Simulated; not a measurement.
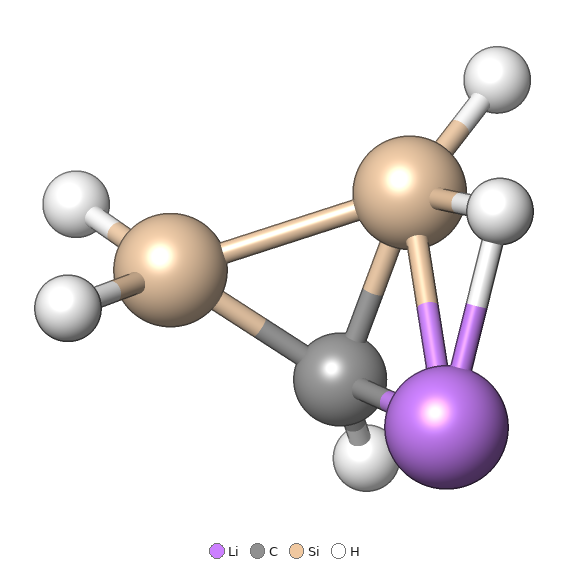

The geometry was computed by an optimisation with PBE0-D4/def2-TZVP. No frequency run is at hand to confirm it as a minimum. Method: RKS PBE0-D4/def2-TZVPP.

Q: Give the HOMO energy (Kohn–Sham orbital) at this level.

A: −5.55 eV.

Q: Give the dispersion correction at this level.

A: −17.4 kJ/mol.

Q: What is the HOMO–LUMO gap?

A: 4.40 eV.

The PBE0-D4/def2-TZVPP run behind this (9 atoms in its input) took 2.8 s on 2 threads of Intel Xeon at 2.6 GHz. The host was shared, so the time is rough. The program was a development build.
